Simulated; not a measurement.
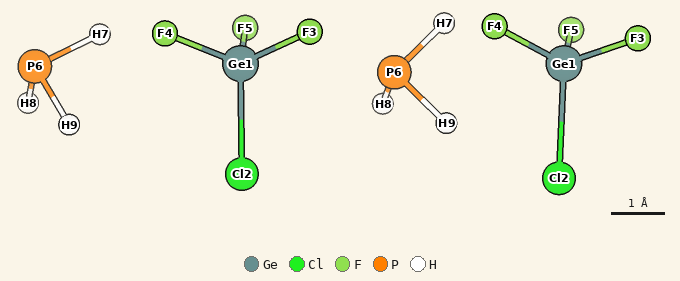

Two geometries of GePH$_{3}$ClF$_{3}$, drawn at one scale. One is the start of a relaxation, the other its converged end. Style: ball-and-stick. Shown at a tilt.

Theory: RKS PBE0/def2-SVP. Set-up: no spin polarisation; force threshold 0.03 eV/Å; at most 50 steps.

> Which one is relaxed?

The left one is the relaxed one. The run was meant to prepare an end point of a later path (reaction) calculation, from a guessed geometry; whether the relaxed structure still is that end point isn't judged here. Over 13 accepted moves (16 points after the start) the energy falls by 0.210 eV. Largest force component: 1.2 eV/Å at the start, 0.0051 eV/Å at the end. The line search rejected the trial steps at points 4, 9, 11 of the run, counted from 0. The forces were under the threshold at step 5 (counted from 0), but the run went on from there. The atom that moves furthest after the best rigid fit is H9 (0.71 Å). Largest moves by element: H 0.71 Å, P 0.46 Å, Cl 0.45 Å, Ge 0.34 Å, F 0.32 Å. Among the contacts that change: Ge1–P6 3.483 → 4.260 Å, Ge1–Cl2 2.178 → 2.097 Å, P6–H9 1.422 → 1.429 Å. Bond angles that change, for instance: F4–Ge1–F5 110.4° → 107.5°, Cl2–Ge1–F3 108.5° → 111.4°. Cost: 43 s on 4 threads of Arm Neoverse V1 (shared host), peak memory 0.36 GiB.

Limits of the set-up: the start holds two separate molecules, 2.4 Å apart at their closest, whose relative position is a soft coordinate and is computed without a dispersion correction.
